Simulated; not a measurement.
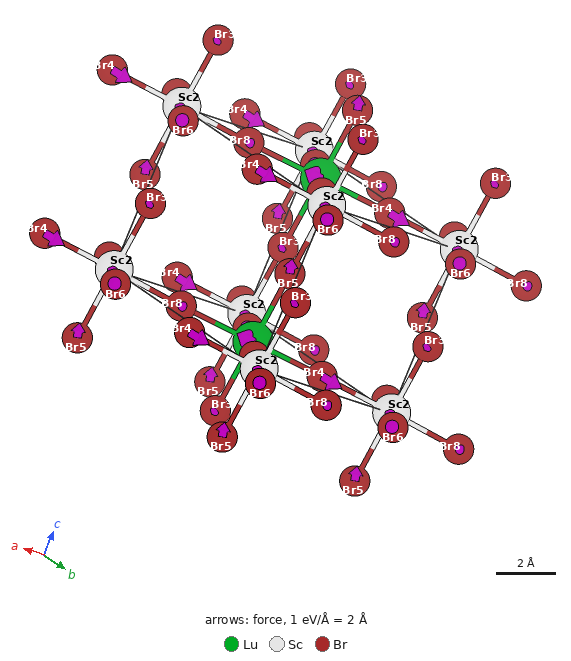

Starting geometry of a crystal of LuScBr₆ (built on the ZrCrF6-139 type type) with the computed forces as purple arrows. Style: ball-and-stick. Shown: the cell of the calculation, from a free direction.

Case: shaken.

These are results of DFT, PBEsol, plane waves, PAW, not measurements. Settings: plane-wave cutoff 420 eV; k-point mesh 4 × 4 × 4; occupations fermi dirac; smearing width 0.05 eV; no spin polarisation; cell and atoms relaxed; force threshold 0.01 eV/Å; at most 120 steps.

Question: Is this structure relaxed? If not, where do the atoms go?

Answer: It isn't relaxed: the largest force vector, on Lu atoms, is 0.42 eV/Å. The final displacements have little in common with the starting forces (cosine between the two patterns 0.05). A Br atom moves most relative to the cell: 1.09 Å along [1 0 1]. By element the largest moves are Br 1.09 Å, Sc 0.05 Å, Lu 0.03 Å. The volume changes by −21.9 %, with a 7.474 → 6.676 Å (−10.7 %), b 7.591 → 7.196 Å (−5.2 %), c 7.564 → 6.673 Å (−11.8 %), α 120.2° → 117.6°, β 120.3° → 120.0°, γ 90.3° → 90.0°. Some distances before and after: Br–Lu 2.639 → 2.725 Å, Br–Sc 2.688 → 2.636 Å, Br–Lu 2.681 → 2.725 Å, Br–Sc 2.593 → 2.635 Å. Among the angles between lasting bonds that change: Lu–Br–Sc 178.4° → 132.5°, Lu–Br–Sc 176.9° → 132.6°, Lu–Br–Sc 176.1° → 132.5°. The space group (tolerance 0.01 Å) goes from P1 (No. 1) to R-3 (No. 148). The energy falls by 87.8 meV per atom in 11 accepted moves (12 points after the start). Largest force component: 0.32 eV/Å at the start, 0.0074 eV/Å at the end. The pressure goes from 0.07 to −0.01 GPa. At 1 point the geometry stayed and the basis and grid were re-selected for the new cell (energy shift of 0.7 meV per atom at most each time).

The PBEsol relaxation behind this (8 atoms in its input) took 6.1 min on 4 threads of AMD EPYC (Zen 3), with a peak memory of 0.92 GiB. Command: `dft run input.yaml --threads 4 --pin off --max-ram 4608MiB --backend cpu --events-out ev --progress --plain --runs-dir out`. The host was shared, and the program was a development build.
